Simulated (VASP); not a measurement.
# CaP2Ru2: convergence with the SCF threshold and precision settings, part 2 of 3

Aim: find what the SCF threshold and precision settings change for CaP2Ru2, and what they cost. The series runs use LDA. The start is a computed cell from the Materials Project.

VASP 6.6.1; LDA; plane waves and PAW (Ca_sv, P, Ru_pv).

Still holding for the runs below: The k-mesh is coarse for a metal.

So far. Step 6 (SCF threshold: EDIFF = 1E-06): Against the run before the energy stays within 0.01 meV an atom; the pressure moves by +0.16 GPa, after 14 cycles in 5.4 s.

### 7. SCF threshold: EDIFF = 1E-08

Contents of INCAR:

```
SYSTEM = CaP2Ru2
PREC = Accurate
ENCUT = 400
EDIFF = 1E-08
NELM = 100
ISMEAR = -1
SIGMA = 0.05
LREAL = .FALSE.
ALGO = Normal
GGA = CA
NBANDS = 30
LASPH = .TRUE.
LORBIT = 11
LWAVE = .FALSE.
LCHARG = .FALSE.
KPAR = 4
ISIF = 2
```

Contents of POSCAR:

```
CaP2Ru2
1.0
   -4.0465953712      0.0000000000      0.0000000000
    0.0000000000      4.0465953712      0.0000000000
    2.0232976856     -2.0232976856     -4.9636705479
Ca P Ru
1 2 2
Direct
    0.0000000000      0.0000000000      0.0000000000
    0.3642886000      0.3642886000      0.7285772000
    0.6357114000      0.6357114000      0.2714228000
    0.7500000000      0.2500000000      0.5000000000
    0.2500000000      0.7500000000      0.5000000000
```

Contents of KPOINTS:

```
Automatic mesh
0
Gamma
5 5 5
0 0 0
```

The projector-augmented-wave data sets are Ca_sv, P and Ru_pv (PBE family, release 64).

On the command line:

```
> mpirun -np 4 vasp_std
```

Log:

```text
[... set-up lines as in an earlier step ...]
 entering main loop
       N       E                     dE             d eps       ncg     rms          rms(c)
[... 12 cycles as in an earlier step ...]
DAV:  13    -0.406767878690E+02    0.25598E-05   -0.11375E-05  1490   0.202E-02    0.751E-03
DAV:  14    -0.406767879419E+02   -0.72857E-07   -0.22204E-06  1376   0.767E-03    0.309E-03
DAV:  15    -0.406767878342E+02    0.10765E-06   -0.40602E-07  1300   0.379E-03    0.920E-04
DAV:  16    -0.406767878339E+02    0.30013E-09   -0.27443E-08  1096   0.823E-04
   1 F= -.40676788E+02 E0= -.40665270E+02  d E =-.230366E-01
```

Elapsed: 6.4 s, on 4 MPI ranks of AMD EPYC 9R45, shared host; peak memory 0.55 GiB.

OUTCAR, selected parts (step 7):

```text
  Total       -2.7879374     -2.7879374     -3.0476829      0.0000000      0.0000000     -0.0000000
  in kB      -54.9554915    -54.9554915    -60.0755642      0.0000000      0.0000000     -0.0000000
  external PRESSURE =     -56.6621824 kB  Pullay stress =       0.0000000 kB

 POSITION                                       TOTAL-FORCE (eV/Angst)
 -----------------------------------------------------------------------------------
      0.00000      0.00000      0.00000         0.000000      0.000000      0.000000
     -0.00000      0.00000     -3.61642        -0.000000      0.000000     -0.065977
     -2.02330      2.02330     -1.34725         0.000000     -0.000000      0.065977
     -2.02330      0.00000     -2.48184         0.000000     -0.000000      0.000000
      0.00000      2.02330     -2.48184        -0.000000      0.000000     -0.000000
 -----------------------------------------------------------------------------------
    total drift:                               -0.000000      0.000000     -0.000000

  FREE ENERGIE OF THE ION-ELECTRON SYSTEM (eV)
  ---------------------------------------------------
  free  energy   TOTEN  =       -40.6767878339 eV

  energy  without entropy=      -40.6537512731  energy(sigma->0) =      -40.66526955

[... 2 parts as in an earlier step ...]

[... 1 further part left out ...]
[key lines of the parts left out:]
E-fermi :   8.7922
```

Against the run before the energy stays within 0.01 meV an atom; the pressure moves by -0.02 GPa, after 16 cycles in 6.4 s.

### 8. The SCF threshold series as a table

This step: convergence of LDA results with the threshold; plane waves and PAW (VASP 6.6.1).

Derived from the runs above.

Differences are taken from the run with EDIFF = 1E-08. Results of the series, by row:

```
      setting     status  energy less the reference (meV/atom)  pressure (GPa)  largest force difference (meV/Å)  SCF cycles  wall time (s)
 EDIFF = 0.01  converged                               -0.1115          -3.578                             22.31           9              4
EDIFF = 0.001  converged                              0.003632          -5.823                             0.031          10            4.4
EDIFF = 1E-04  converged                              0.001162          -5.659                             2.254          11            4.8
EDIFF = 1E-05  converged                               7.40e-5          -5.806                             0.718          12              5
EDIFF = 1E-06  converged                              -6.20e-5          -5.647                             0.075          14            5.4
EDIFF = 1E-08  converged                                     0          -5.666                                 0          16            6.4
```

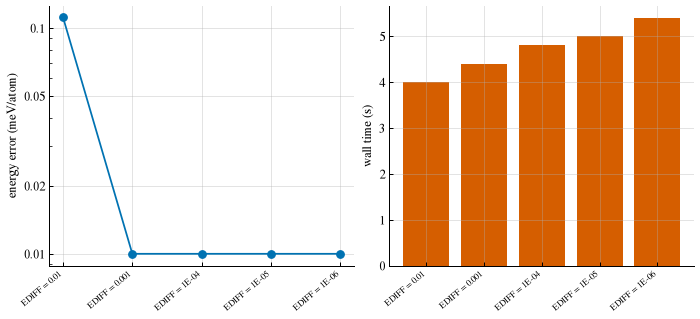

The energy error in size, against the reference run (errors under 0.01 are drawn at 0.01), and the wall time by setting.

### 9. Precision settings: PREC = Low

This step: LDA; plane waves and PAW (Ca_sv, P, Ru_pv) (VASP 6.6.1).

PREC sets the FFT grids, and LREAL, ADDGRID and LASPH trade speed for accuracy.

INCAR: that of step 7 with these lines changed.

```diff
@@ -1,5 +1,5 @@
 SYSTEM = CaP2Ru2
-PREC = Accurate
+PREC = Low
 ENCUT = 400
-EDIFF = 1E-08
+EDIFF = 1E-06
 NELM = 100
```

POSCAR is that of step 7.

KPOINTS is that of step 7.

On the command line:

```
> mpirun -np 4 vasp_std
```

Log:

```text
[... set-up lines as in an earlier step ...]
 entering main loop
       N       E                     dE             d eps       ncg     rms          rms(c)
DAV:   1     0.409211508944E+03    0.40921E+03   -0.23462E+04  1128   0.133E+03
DAV:   2    -0.217858914817E+02   -0.43100E+03   -0.41604E+03  1152   0.413E+02
DAV:   3    -0.417096249104E+02   -0.19924E+02   -0.19231E+02  1490   0.815E+01
DAV:   4    -0.423434679111E+02   -0.63384E+00   -0.63191E+00  1716   0.117E+01
DAV:   5    -0.423532833139E+02   -0.98154E-02   -0.98119E-02  1410   0.146E+00    0.256E+01
DAV:   6    -0.411438922180E+02    0.12094E+01   -0.12158E+01  1330   0.221E+01    0.664E+00
DAV:   7    -0.407672800689E+02    0.37661E+00   -0.29764E+00  1292   0.114E+01    0.645E+00
DAV:   8    -0.406787231205E+02    0.88557E-01   -0.36112E-01  1314   0.403E+00    0.107E+00
DAV:   9    -0.406750504799E+02    0.36726E-02   -0.39973E-02  1594   0.101E+00    0.277E-01
DAV:  10    -0.406743350415E+02    0.71544E-03   -0.40111E-03  1354   0.403E-01    0.118E-01
DAV:  11    -0.406743265598E+02    0.84817E-05   -0.39548E-04  1396   0.101E-01    0.474E-02
DAV:  12    -0.406743360932E+02   -0.95334E-05   -0.48591E-05  1348   0.446E-02    0.226E-02
DAV:  13    -0.406743335138E+02    0.25795E-05   -0.11373E-05  1338   0.202E-02    0.748E-03
DAV:  14    -0.406743335573E+02   -0.43580E-07   -0.20604E-06  1040   0.759E-03
   1 F= -.40674334E+02 E0= -.40662813E+02  d E =-.230411E-01
```

The job ended after 3.2 s (4 MPI ranks; peak memory 0.42 GiB).

OUTCAR, selected parts (step 9):

```text
   NELECT =      48.0000    total number of electrons

 E-fermi :   8.7922

 k-point     1 :       0.0000    0.0000    0.0000
  band No.  band energies     occupation
    ...
     20       7.4382      2.00000
     21       7.5178      2.00000
     22       8.1213      2.00000
     23       8.3529      1.99969
     24       8.3529      1.99969
     25       9.5950      0.00000
     26       9.8478      0.00000
     27      11.1879      0.00000
     28      11.1879      0.00000
     29      11.4496      0.00000
    ...

  Total       -2.8023140     -2.8023140     -3.0279441      0.0000000      0.0000000     -0.0000000
  in kB      -55.2388810    -55.2388810    -59.6864746      0.0000000      0.0000000     -0.0000000
  external PRESSURE =     -56.7214122 kB  Pullay stress =       0.0000000 kB

 POSITION                                       TOTAL-FORCE (eV/Angst)
 -----------------------------------------------------------------------------------
      0.00000      0.00000      0.00000        -0.000000     -0.000000      0.000000
     -0.00000      0.00000     -3.61642        -0.000000     -0.000000     -0.066551
     -2.02330      2.02330     -1.34725        -0.000000     -0.000000      0.066551
     -2.02330      0.00000     -2.48184         0.000000     -0.000000      0.000000
      0.00000      2.02330     -2.48184        -0.000000      0.000000      0.000000
 -----------------------------------------------------------------------------------
    total drift:                                0.000000     -0.000000     -0.000000

  FREE ENERGIE OF THE ION-ELECTRON SYSTEM (eV)
  ---------------------------------------------------
  free  energy   TOTEN  =       -40.6743335573 eV

  energy  without entropy=      -40.6512924192  energy(sigma->0) =      -40.66281299

[... 7 parts as in an earlier step ...]

[... 10 further parts left out ...]
```

Numbers from this step:

```
electronic steps        : 14
free energy (TOTEN)     : -40.67 eV
energy at zero smearing : -40.66 eV
pressure                : -5.672 GPa
```

The series starts at -8.1326 eV an atom and -5.67 GPa, after 14 cycles in 3.2 s.

### 10. Precision settings: PREC = Medium

INCAR: that of step 9 with these lines changed.

```diff
@@ -1,3 +1,3 @@
 SYSTEM = CaP2Ru2
-PREC = Low
+PREC = Medium
 ENCUT = 400
```

POSCAR is that of step 9.

KPOINTS is that of step 9.

On the command line:

```
> mpirun -np 4 vasp_std
```

Log:

```text
[... set-up lines as in an earlier step ...]
 entering main loop
       N       E                     dE             d eps       ncg     rms          rms(c)
DAV:   1     0.409208236213E+03    0.40921E+03   -0.23462E+04  1128   0.133E+03
DAV:   2    -0.217885968614E+02   -0.43100E+03   -0.41604E+03  1152   0.413E+02
DAV:   3    -0.417121146178E+02   -0.19924E+02   -0.19230E+02  1490   0.815E+01
DAV:   4    -0.423459373797E+02   -0.63382E+00   -0.63189E+00  1716   0.117E+01
[...]
DAV:  12    -0.406769047902E+02   -0.97311E-05   -0.48558E-05  1348   0.446E-02    0.226E-02
DAV:  13    -0.406769022347E+02    0.25556E-05   -0.11361E-05  1338   0.202E-02    0.749E-03
DAV:  14    -0.406769022951E+02   -0.60466E-07   -0.20602E-06  1040   0.759E-03
   1 F= -.40676902E+02 E0= -.40665385E+02  d E =-.230352E-01
```

It took 3.2 s on 4 MPI ranks; peak memory 0.44 GiB; 11 s of CPU time.

OUTCAR, selected parts (step 10):

```text
  Total       -2.7827405     -2.7827405     -3.0348102      0.0000000      0.0000000     -0.0000000
  in kB      -54.8530492    -54.8530492    -59.8218181      0.0000000      0.0000000     -0.0000000
  external PRESSURE =     -56.5093055 kB  Pullay stress =       0.0000000 kB

 POSITION                                       TOTAL-FORCE (eV/Angst)
 -----------------------------------------------------------------------------------
      0.00000      0.00000      0.00000         0.000000     -0.000000      0.000000
     -0.00000      0.00000     -3.61642        -0.000000      0.000000     -0.066253
     -2.02330      2.02330     -1.34725         0.000000     -0.000000      0.066253
     -2.02330      0.00000     -2.48184         0.000000     -0.000000      0.000000
      0.00000      2.02330     -2.48184        -0.000000      0.000000      0.000000
 -----------------------------------------------------------------------------------
    total drift:                               -0.000000      0.000000      0.000000

  FREE ENERGIE OF THE ION-ELECTRON SYSTEM (eV)
  ---------------------------------------------------
  free  energy   TOTEN  =       -40.6769022951 eV

  energy  without entropy=      -40.6538671438  energy(sigma->0) =      -40.66538472

[... 2 parts as in an earlier step ...]

[... 1 further part left out ...]
[key lines of the parts left out:]
E-fermi :   8.7921
```

Against the first of the series the energy moves by -0.51 meV an atom and the pressure by +0.02 GPa, after 14 cycles in 3.2 s.

### 11. Precision settings: PREC = Normal

INCAR: that of step 10 with these lines changed.

```diff
@@ -1,3 +1,3 @@
 SYSTEM = CaP2Ru2
-PREC = Medium
+PREC = Normal
 ENCUT = 400
```

POSCAR is that of step 10.

KPOINTS is that of step 10.

On the command line:

```
> mpirun -np 4 vasp_std
```

Log:

```text
[... set-up lines as in an earlier step ...]
 entering main loop
       N       E                     dE             d eps       ncg     rms          rms(c)
DAV:   1     0.409208476363E+03    0.40921E+03   -0.23462E+04  1128   0.133E+03
DAV:   2    -0.217884634031E+02   -0.43100E+03   -0.41604E+03  1152   0.413E+02
DAV:   3    -0.417120030458E+02   -0.19924E+02   -0.19230E+02  1490   0.815E+01
DAV:   4    -0.423458281107E+02   -0.63383E+00   -0.63189E+00  1716   0.117E+01
[...]
DAV:  12    -0.406767890261E+02   -0.96788E-05   -0.48559E-05  1348   0.446E-02    0.226E-02
DAV:  13    -0.406767864648E+02    0.25613E-05   -0.11361E-05  1338   0.202E-02    0.749E-03
DAV:  14    -0.406767865200E+02   -0.55265E-07   -0.20598E-06  1040   0.759E-03
   1 F= -.40676787E+02 E0= -.40665268E+02  d E =-.230363E-01
```

It took 3.4 s on 4 MPI ranks; peak memory 0.5 GiB; 12 s of CPU time.

From OUTCAR (step 11):

```text
  Total       -2.7776179     -2.7776179     -3.0335175      0.0000000      0.0000000      0.0000000
  in kB      -54.7520749    -54.7520749    -59.7963362      0.0000000      0.0000000      0.0000000
  external PRESSURE =     -56.4334953 kB  Pullay stress =       0.0000000 kB

 POSITION                                       TOTAL-FORCE (eV/Angst)
 -----------------------------------------------------------------------------------
      0.00000      0.00000      0.00000         0.000000     -0.000000      0.000000
     -0.00000      0.00000     -3.61642        -0.000000      0.000000     -0.065896
     -2.02330      2.02330     -1.34725         0.000000     -0.000000      0.065896
     -2.02330      0.00000     -2.48184        -0.000000      0.000000      0.000000
      0.00000      2.02330     -2.48184        -0.000000     -0.000000      0.000000
 -----------------------------------------------------------------------------------
    total drift:                                0.000000      0.000000     -0.000000

  FREE ENERGIE OF THE ION-ELECTRON SYSTEM (eV)
  ---------------------------------------------------
  free  energy   TOTEN  =       -40.6767865200 eV

  energy  without entropy=      -40.6537502503  energy(sigma->0) =      -40.66526839

[... 2 parts as in an earlier step ...]

[... 1 further part left out ...]
[key lines of the parts left out:]
E-fermi :   8.7921
```

Against the first of the series the energy moves by -0.49 meV an atom and the pressure by +0.03 GPa, after 14 cycles in 3.4 s.

### 12. Precision settings: PREC = Single

INCAR: that of step 11 with these lines changed.

```diff
@@ -1,3 +1,3 @@
 SYSTEM = CaP2Ru2
-PREC = Normal
+PREC = Single
 ENCUT = 400
```

POSCAR is that of step 11.

KPOINTS is that of step 11.

On the command line:

```
> mpirun -np 4 vasp_std
```

Log:

```text
[... set-up lines as in an earlier step ...]
 entering main loop
       N       E                     dE             d eps       ncg     rms          rms(c)
DAV:   1     0.409208188271E+03    0.40921E+03   -0.23462E+04  1128   0.133E+03
DAV:   2    -0.217885901421E+02   -0.43100E+03   -0.41604E+03  1152   0.413E+02
DAV:   3    -0.417121061361E+02   -0.19924E+02   -0.19230E+02  1490   0.815E+01
DAV:   4    -0.423459374190E+02   -0.63383E+00   -0.63190E+00  1716   0.117E+01
[...]
DAV:  12    -0.406769052548E+02   -0.97302E-05   -0.48567E-05  1348   0.446E-02    0.226E-02
DAV:  13    -0.406769026983E+02    0.25564E-05   -0.11363E-05  1338   0.202E-02    0.749E-03
DAV:  14    -0.406769027606E+02   -0.62250E-07   -0.20608E-06  1040   0.759E-03
   1 F= -.40676903E+02 E0= -.40665385E+02  d E =-.230352E-01
```

It took 5.2 s on 4 MPI ranks; peak memory 0.46 GiB; 19 s of CPU time.

Parts of OUTCAR (step 12):

```text
  Total       -2.7822613     -2.7822613     -3.0346350      0.0000000      0.0000000     -0.0000000
  in kB      -54.8436033    -54.8436033    -59.8183653      0.0000000      0.0000000     -0.0000000
  external PRESSURE =     -56.5018573 kB  Pullay stress =       0.0000000 kB

 POSITION                                       TOTAL-FORCE (eV/Angst)
 -----------------------------------------------------------------------------------
      0.00000      0.00000      0.00000        -0.000000      0.000000      0.000000
     -0.00000      0.00000     -3.61642        -0.000000      0.000000     -0.066237
     -2.02330      2.02330     -1.34725         0.000000     -0.000000      0.066237
     -2.02330      0.00000     -2.48184         0.000000     -0.000000      0.000000
      0.00000      2.02330     -2.48184        -0.000000     -0.000000     -0.000000
 -----------------------------------------------------------------------------------
    total drift:                               -0.000000      0.000000      0.000000

  FREE ENERGIE OF THE ION-ELECTRON SYSTEM (eV)
  ---------------------------------------------------
  free  energy   TOTEN  =       -40.6769027606 eV

  energy  without entropy=      -40.6538675861  energy(sigma->0) =      -40.66538517

[... 2 parts as in an earlier step ...]

[... 1 further part left out ...]
[key lines of the parts left out:]
E-fermi :   8.7921
```

Against the first of the series the energy moves by -0.51 meV an atom and the pressure by +0.02 GPa, after 14 cycles in 5.2 s.

### 13. Precision settings: PREC = Accurate

INCAR: that of step 12 with these lines changed.

```diff
@@ -1,3 +1,3 @@
 SYSTEM = CaP2Ru2
-PREC = Single
+PREC = Accurate
 ENCUT = 400
```

POSCAR is that of step 12.

KPOINTS is that of step 12.

On the command line:

```
> mpirun -np 4 vasp_std
```

Log:

```text
[... set-up lines as in an earlier step ...]
 entering main loop
       N       E                     dE             d eps       ncg     rms          rms(c)
[... 14 cycles as in an earlier step ...]
   1 F= -.40676788E+02 E0= -.40665270E+02  d E =-.230361E-01
```

It took 5.8 s on 4 MPI ranks; peak memory 0.57 GiB.

Parts of OUTCAR (step 13):

```text
[... 6 parts as in an earlier step ...]

[... 1 further part left out ...]
[key lines of the parts left out:]
E-fermi :   8.7921
```

Against the first of the series the energy moves by -0.49 meV an atom and the pressure by +0.03 GPa, after 14 cycles in 5.8 s.

### 14. Precision settings: LREAL = Auto

INCAR: that of step 13 with these lines changed.

```diff
@@ -7,3 +7,3 @@
 SIGMA = 0.05
-LREAL = .FALSE.
+LREAL = Auto
 ALGO = Normal
```

POSCAR is that of step 13.

KPOINTS is that of step 13.

On the command line:

```
> mpirun -np 4 vasp_std
```

Log:

```text
[banner, memory and clock lines left out]
running    4 mpi-ranks, on    1 nodes
[...]
|                                                                             |
|               ----> ADVICE to this user running VASP <----                  |
|                                                                             |
|     You have a (more or less) 'small supercell' and for smaller cells       |
|     it is recommended to use the reciprocal-space projection scheme!        |
|     The real-space optimization is not efficient for small cells and it     |
|     is also less accurate ...                                               |
|     Therefore, set LREAL=.FALSE. in the INCAR file.                         |
|                                                                             |

 [... a notice as in an earlier step ...]

 LDA part: xc-table for (Slater(with rela. corr.)+CA(PZ))
 , standard interpolation
 POSCAR, INCAR and KPOINTS ok, starting setup
[...]
entering main loop
       N       E                     dE             d eps       ncg     rms          rms(c)
DAV:   1     0.409208352433E+03    0.40921E+03   -0.23462E+04  1128   0.133E+03
DAV:   2    -0.217904087271E+02   -0.43100E+03   -0.41605E+03  1152   0.413E+02
DAV:   3    -0.417136205246E+02   -0.19923E+02   -0.19230E+02  1490   0.815E+01
DAV:   4    -0.423474366153E+02   -0.63382E+00   -0.63189E+00  1716   0.117E+01
[...]
DAV:  12    -0.406784387870E+02   -0.96798E-05   -0.48561E-05  1348   0.446E-02    0.225E-02
DAV:  13    -0.406784362298E+02    0.25572E-05   -0.11350E-05  1338   0.201E-02    0.748E-03
DAV:  14    -0.406784362849E+02   -0.55063E-07   -0.20592E-06  1040   0.759E-03
   1 F= -.40678436E+02 E0= -.40666918E+02  d E =-.230369E-01
```

Wall time 9.4 s (4 MPI ranks); peak memory 0.56 GiB; 36 s of CPU time.

From OUTCAR (step 14):

```text
  Total       -2.7834417     -2.7834417     -3.0422977      0.0000000      0.0000000      0.0000000
  in kB      -54.8668730    -54.8668730    -59.9694118      0.0000000      0.0000000      0.0000000
  external PRESSURE =     -56.5677193 kB  Pullay stress =       0.0000000 kB

 POSITION                                       TOTAL-FORCE (eV/Angst)
 -----------------------------------------------------------------------------------
      0.00000      0.00000      0.00000        -0.000000     -0.000000      0.000000
     -0.00000      0.00000     -3.61642        -0.000000     -0.000000     -0.066199
     -2.02330      2.02330     -1.34725        -0.000000     -0.000000      0.066199
     -2.02330      0.00000     -2.48184         0.000000      0.000000     -0.000000
      0.00000      2.02330     -2.48184        -0.000000     -0.000000      0.000000
 -----------------------------------------------------------------------------------
    total drift:                               -0.000000      0.000000     -0.000000

  FREE ENERGIE OF THE ION-ELECTRON SYSTEM (eV)
  ---------------------------------------------------
  free  energy   TOTEN  =       -40.6784362849 eV

  energy  without entropy=      -40.6553994240  energy(sigma->0) =      -40.66691785

[... 2 parts as in an earlier step ...]

[... 1 further part left out ...]
[key lines of the parts left out:]
E-fermi :   8.7921
```

Against PREC = Accurate, on which this run builds, the energy moves by -0.33 meV an atom and the pressure by -0.01 GPa, after 14 cycles in 9.4 s.

[end of part 2 of 3]

[Lines on the potential files, build, host, timing and source positions are cut from VASP's logs without a mark.]

[Logs are printed without paths, hosts, clocks, repeated set-up lines and the standing remarks that a program may print on its own settings, such as how far it seeks lower states.]

[Hosts, paths, dates, database ids (printed as entryN), source tags and the programs' standing remarks are cut or masked in the printed files.]

[A measured line is paired with the nearest computed mode of its activity, which favours agreement.]

[In band tables of VASP the shares of atoms and orbitals are scaled to a sum of 1 inside the atoms' spheres.]
